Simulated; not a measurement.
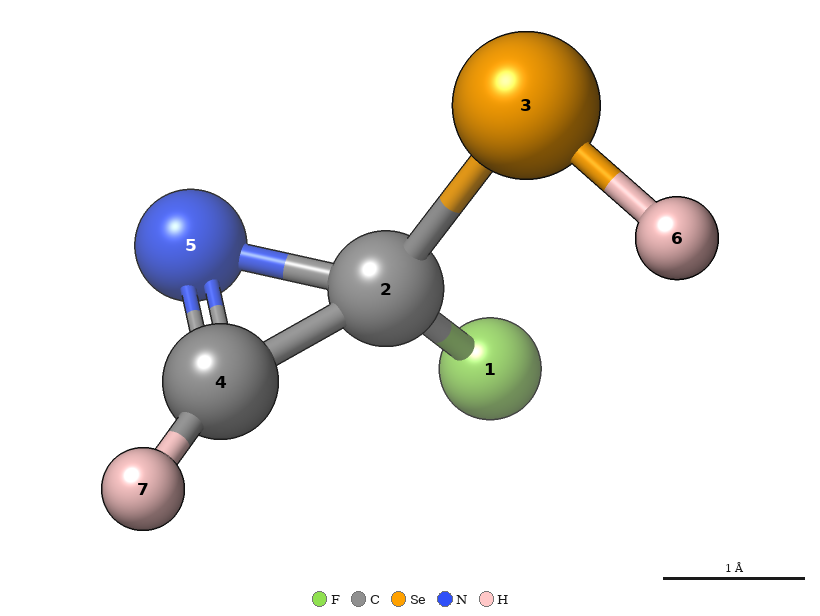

Orthographic view. Atoms fade into the background with distance from the viewer. Computed geometry: PBE0-D4/def2-TZVP optimisation. No frequency run is at hand to confirm it as a minimum.

Write a MOL file (V2000) with the atoms in numerical order, bonds sorted by atom number with the orders drawn, and coordinates in the frame of the picture: x right, y up, z towards the viewer, origin at the mean position.

```
C2H2FNSe
                    3D

  7  7  0  0  0  0  0  0  0  0999 V2000
    0.8100   -0.4700   -1.3200 F   0  0  0  0  0  0  0  0  0  0  0  0
    0.0700    0.1000   -0.3400 C   0  0  2  0  0  0  0  0  0  0  0  0
    1.0700    1.4000    0.6600 Se  0  0  0  0  0  2  0  0  0  0  0  0
   -1.1100   -0.5600    0.0900 C   0  0  0  0  0  0  0  0  0  0  0  0
   -1.3200    0.4100   -0.6900 N   0  0  0  0  0  0  0  0  0  0  0  0
    2.1400    0.4600    0.9900 H   0  0  0  0  0  0  0  0  0  0  0  0
   -1.6600   -1.3300    0.6200 H   0  0  0  0  0  0  0  0  0  0  0  0
  1  2  1  0
  2  3  1  0
  2  4  1  0
  2  5  1  0
  3  6  1  0
  4  5  2  0
  4  7  1  0
M  END
```

Cost: a run of the PBE0-D4/def2-TZVP relaxation behind this (7 atoms in its input) took 24 s (wall time) on 4 threads of Arm Neoverse V1. The command was `dft run in.yaml --threads 4 --pin off --events-out ev --progress --plain --max-ram 10444MiB`. The host was shared, and the program was a development build.
